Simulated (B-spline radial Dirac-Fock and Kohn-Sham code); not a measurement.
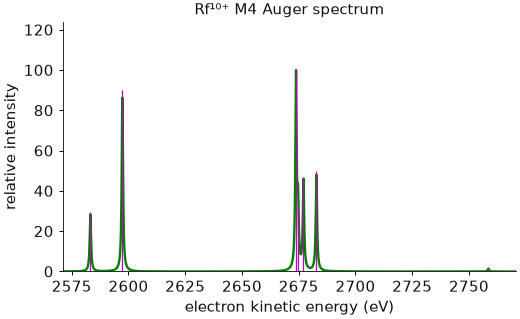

The Auger multiplet of an M4 hole with both final holes in N45, broadened by 0.70 eV full width. Kinetic energies count from the vacuum level; very weak lines are left out. Lines are named by their largest jj component, which in light atoms can differ from the customary names. The figure is for rutherfordium in charge state +10 (Rf¹⁰⁺), configuration [Rn] 5f8. Computed with a B-spline radial atomic code: Dirac–Fock ΔSCF energies in intermediate coupling of the two holes, Coulomb rates, valence shells as spectators.

Question: Which line is strongest?

Answer: M4-N4N5 J=4 at 2.674 keV, 29 % of the multiplet.
